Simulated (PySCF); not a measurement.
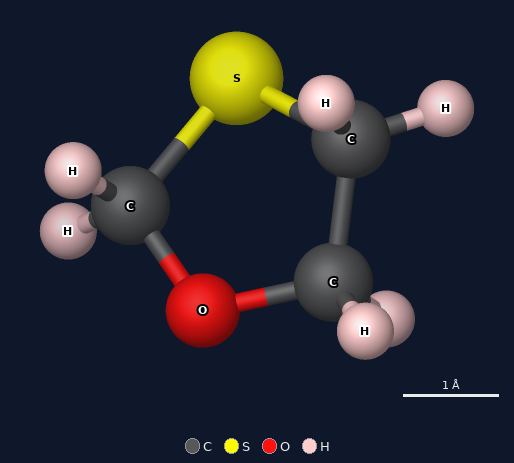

Figure 1. The starting structure (ball-and-stick view, seen at a tilt).

## Run report: C3H6OS, saddle-point search

- system: C3H6OS
- method: PBE0-D3(BJ)/def2-SVP saddle search from the GFN2-xTB point and Hessian, gas phase (PySCF 2.14.0)

**Input**
```
{"job": {"xc": "PBE0", "basis": "def2-SVP", "kind": "refine"}, "charge": 0, "multiplicity": 1}
C     -0.759833    -0.500684    -0.579494
C     -0.902299     0.304197     0.702988
S      0.709149     0.065409     1.508541
C      1.458947     0.151303    -0.149478
O      0.556594    -0.359060    -1.084680
H     -0.945467    -1.564947    -0.378923
H     -1.453526    -0.158287    -1.352814
H     -1.042360     1.368057     0.508124
H     -1.690402    -0.068834     1.349381
H      1.691676     1.202586    -0.368141
H      2.377520    -0.439741    -0.155504
```

The first line tells a small driver script what to run in PySCF; the rest is the geometry in Å.

Command:
```bash
OMP_NUM_THREADS=1 python <driver script> task.json out
```

**What the program printed**
```
step      E/eV     max force
  0    -16073.85429   0.7482
  1    -16073.87044   0.1404
  2    -16073.87042   0.0451
  3    -16073.86661   0.1567
  4    -16073.86980   0.0194
  5    -16073.86789   0.0597
  6    -16073.86949   0.0108
```

**Trajectory as extended XYZ (Å, eV, eV/Å), 7 frames, from step=0 to step=6**
```
11
Properties=species:S:1:pos:R:3:forces:R:3 step=0 energy=-16073.85429
C    -0.7598   -0.5007   -0.5795    0.3440  -0.0120   0.0320
C    -0.9023    0.3042    0.7030    0.6810  -0.1520  -0.2700
S     0.7091    0.0654    1.5085   -0.0620  -0.1550   0.1210
C     1.4589    0.1513   -0.1495   -0.2480   0.0210   0.0090
O     0.5566   -0.3591   -1.0847   -0.2110   0.1080   0.1820
H    -0.9455   -1.5649   -0.3789   -0.1400  -0.1740   0.0480
H    -1.4535   -0.1583   -1.3528   -0.2320   0.0700  -0.1750
H    -1.0424    1.3681    0.5081   -0.2000   0.3380  -0.0880
H    -1.6904   -0.0688    1.3494   -0.3550  -0.1200   0.2480
H     1.6917    1.2026   -0.3681    0.1210   0.1940  -0.1410
H     2.3775   -0.4397   -0.1555    0.3010  -0.1180   0.0350
11
Properties=species:S:1:pos:R:3:forces:R:3 step=1 energy=-16073.87044
C    -0.7560   -0.5059   -0.5809   -0.0510  -0.0390  -0.0220
C    -0.8832    0.2999    0.7024   -0.1270   0.0180   0.0570
S     0.7143    0.0444    1.5153    0.0240   0.0260  -0.0050
C     1.4613    0.1548   -0.1453    0.0540  -0.0420  -0.0060
O     0.5637   -0.3915   -1.0653    0.0220   0.0220  -0.0150
H    -0.9904   -1.5698   -0.3867    0.0270   0.0440  -0.0110
H    -1.4517   -0.1374   -1.3559    0.0400  -0.0130   0.0340
H    -1.0497    1.3721    0.5023    0.0230  -0.0350   0.0090
H    -1.6929   -0.0676    1.3514    0.0520   0.0190  -0.0450
H     1.6771    1.2133   -0.3883   -0.0130  -0.0220   0.0090
H     2.4075   -0.4122   -0.1490   -0.0510   0.0210  -0.0060
11
Properties=species:S:1:pos:R:3:forces:R:3 step=2 energy=-16073.87042
C    -0.7566   -0.5061   -0.5808    0.0300  -0.0030  -0.0080
C    -0.8850    0.2988    0.7045    0.0420   0.0040  -0.0160
S     0.7171    0.0510    1.5163   -0.0070  -0.0030   0.0010
C     1.4622    0.1528   -0.1455   -0.0310   0.0150  -0.0090
O     0.5683   -0.4069   -1.0601   -0.0240   0.0120   0.0140
H    -1.0006   -1.5671   -0.3927    0.0080   0.0040  -0.0010
H    -1.4426   -0.1268   -1.3571   -0.0010  -0.0080   0.0000
H    -1.0506    1.3698    0.5054   -0.0060   0.0060   0.0010
H    -1.6903   -0.0714    1.3524   -0.0180  -0.0060   0.0140
H     1.6670    1.2118   -0.3947    0.0060  -0.0150   0.0050
H     2.4111   -0.4059   -0.1477    0.0020  -0.0090  -0.0010
11
Properties=species:S:1:pos:R:3:forces:R:3 step=3 energy=-16073.86661
C    -0.7538   -0.5104   -0.5825   -0.0030  -0.0580  -0.0380
C    -0.8699    0.2963    0.7063   -0.0470  -0.0710   0.0290
S     0.7258    0.0337    1.5239    0.0080   0.0410  -0.0230
C     1.4540    0.1503   -0.1434    0.0970  -0.0990  -0.0490
O     0.5876   -0.4894   -1.0326   -0.0180   0.1070   0.1130
H    -1.0547   -1.5609   -0.4093    0.0330   0.0790  -0.0130
H    -1.4097   -0.0905   -1.3660    0.0310  -0.0160   0.0100
H    -1.0243    1.3688    0.5094    0.0080   0.0220  -0.0060
H    -1.6846   -0.0634    1.3510    0.0170   0.0080  -0.0120
H     1.5931    1.2185   -0.4066   -0.0190  -0.0590  -0.0010
H     2.4366   -0.3528   -0.1503   -0.1070   0.0480  -0.0110
11
Properties=species:S:1:pos:R:3:forces:R:3 step=4 energy=-16073.86980
C    -0.7551   -0.5067   -0.5815   -0.0120   0.0080   0.0030
C    -0.8812    0.2974    0.7057   -0.0130   0.0120   0.0010
S     0.7199    0.0527    1.5186   -0.0010  -0.0100  -0.0020
C     1.4602    0.1516   -0.1452    0.0000   0.0090   0.0070
O     0.5729   -0.4275   -1.0515    0.0060  -0.0060  -0.0150
H    -1.0152   -1.5644   -0.3993    0.0060  -0.0070   0.0040
H    -1.4314   -0.1152   -1.3603   -0.0110  -0.0060   0.0040
H    -1.0487    1.3687    0.5079    0.0000  -0.0050   0.0000
H    -1.6873   -0.0729    1.3540    0.0010   0.0010  -0.0030
H     1.6500    1.2110   -0.4013    0.0120   0.0150   0.0030
H     2.4159   -0.3945   -0.1471    0.0100  -0.0110  -0.0010
11
Properties=species:S:1:pos:R:3:forces:R:3 step=5 energy=-16073.86789
C    -0.7550   -0.5095   -0.5822    0.0460  -0.0100  -0.0070
C    -0.8742    0.2959    0.7068    0.0420  -0.0310  -0.0100
S     0.7248    0.0375    1.5223   -0.0020   0.0270   0.0090
C     1.4570    0.1496   -0.1435   -0.0260  -0.0080  -0.0220
O     0.5855   -0.4789   -1.0330   -0.0310   0.0460   0.0220
H    -1.0476   -1.5600   -0.4084    0.0070   0.0100  -0.0010
H    -1.4123   -0.0951   -1.3660    0.0100  -0.0010  -0.0060
H    -1.0285    1.3685    0.5093   -0.0060   0.0140  -0.0010
H    -1.6858   -0.0652    1.3524   -0.0120  -0.0060   0.0110
H     1.6025    1.2167   -0.4065    0.0000  -0.0470   0.0060
H     2.4335   -0.3596   -0.1512   -0.0290   0.0040  -0.0010
11
Properties=species:S:1:pos:R:3:forces:R:3 step=6 energy=-16073.86949
C    -0.7550   -0.5073   -0.5817   -0.0030   0.0020   0.0030
C    -0.8795    0.2971    0.7060   -0.0020   0.0010  -0.0010
S     0.7211    0.0497    1.5195   -0.0010  -0.0030  -0.0010
C     1.4594    0.1512   -0.1448    0.0000   0.0000   0.0040
O     0.5760   -0.4403   -1.0471    0.0000   0.0050  -0.0090
H    -1.0232   -1.5633   -0.4017    0.0060  -0.0030   0.0030
H    -1.4268   -0.1100   -1.3616   -0.0070  -0.0040   0.0000
H    -1.0444    1.3686    0.5085   -0.0010   0.0010  -0.0010
H    -1.6868   -0.0715    1.3536   -0.0010   0.0000  -0.0010
H     1.6390    1.2123   -0.4029    0.0080   0.0070   0.0020
H     2.4201   -0.3863   -0.1478    0.0020  -0.0070   0.0000
```

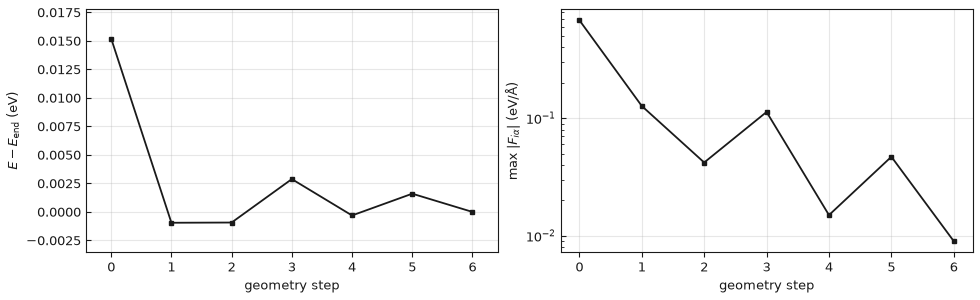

Figure 2. Progress of the saddle-point search, step by step (steps are counted from 0).

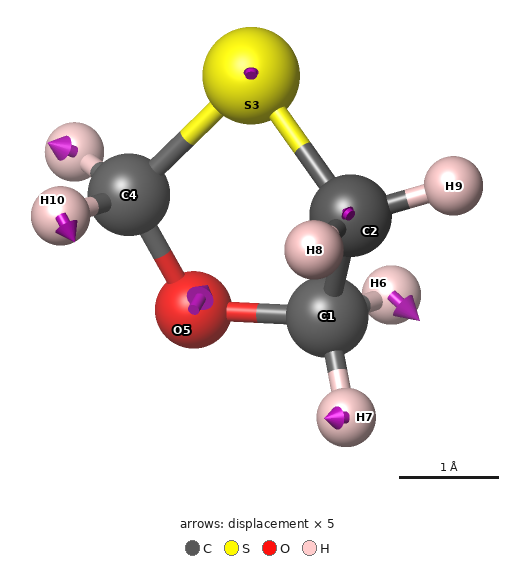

Figure 3. The starting structure with the displacements as pink arrows, magnified 5 times (ball-and-stick view, seen at a tilt). The two geometries are laid on each other by the best rigid fit. The largest move after the best rigid fit is that of O5, 0.092 Å. Largest moves by element: O 0.092 Å, H 0.081 Å, C 0.024 Å, S 0.023 Å. Distances before and after: C1–H7 1.094 → 1.103 Å, C4–H10 1.099 → 1.107 Å, C1–H6 1.099 → 1.104 Å, C1–O5 1.417 → 1.412 Å. Over 6 geometry steps the energy falls by 0.015 eV. The largest force component goes from 0.68 to 0.009 eV/Å. (Atoms are counted from 1 in the order of the input.)

**Results in brief**

- outcome: converged
- total energy: −590.703814 hartree
- hardware: 1 CPU thread, shared host
- wall time: 36 s
- peak memory: 0.53 GiB

Hardware: one thread of Arm Neoverse V1. The machine was shared with other jobs.
